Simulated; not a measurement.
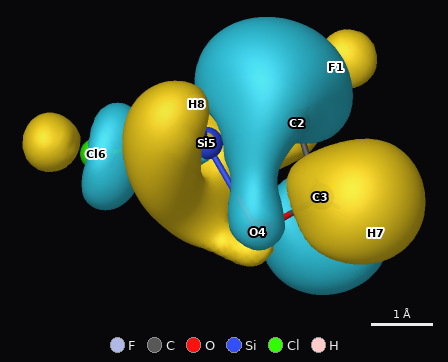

C$_{2}$H$_{2}$ClFOSi (SMILES FC1=CO[SiH]1Cl). The LUMO at ±0.08 Å⁻³ᐟ² (yellow and cyan are the two phases), seen at an oblique angle.

Geometry: PBE0-D4/def2-TZVP.

Theory: RKS PBE0-D4/def2-TZVPP.

Input file:

```
crystal:
  periodic: [false, false, false]
  atoms:
    - {symbol: F, position_ang: [0.664230, -1.331285, 1.767017]}
    - {symbol: C, position_ang: [0.385264, -0.571886, 0.720550]}
    - {symbol: C, position_ang: [1.153329, -0.246490, -0.326085]}
    - {symbol: O, position_ang: [0.398460, 0.562966, -1.179957]}
    - {symbol: Si, position_ang: [-0.942342, 0.337851, -0.169099]}
    - {symbol: Cl, position_ang: [-1.691500, 2.066601, 0.580210]}
    - {symbol: H, position_ang: [2.168202, -0.485664, -0.622721]}
    - {symbol: H, position_ang: [-2.043544, -0.389291, -0.825616]}
basis:
  gaussian: {orbitals: def2-TZVPP}
hamiltonian: {xc: pbe0, dispersion: d4}
output: {orbitals: {seedname: orbitals}}
```

Command:

```sh
dft run in.yaml --threads 4 --pin off --events-out ev --progress --plain --max-ram 10444MiB
```

Describe this orbital and give its energy.

Answer. It lies mainly on C3 (about 35 %), Si5 (about 20 %), C2 (about 20 %) and Cl6 (about 5 %). Its energy is −0.62 eV.

Cost: the PBE0-D4/def2-TZVPP single point behind this (8 atoms in its input) took 3.1 s on 4 threads of AMD EPYC 7B13. The host was shared, and the program was a development build.
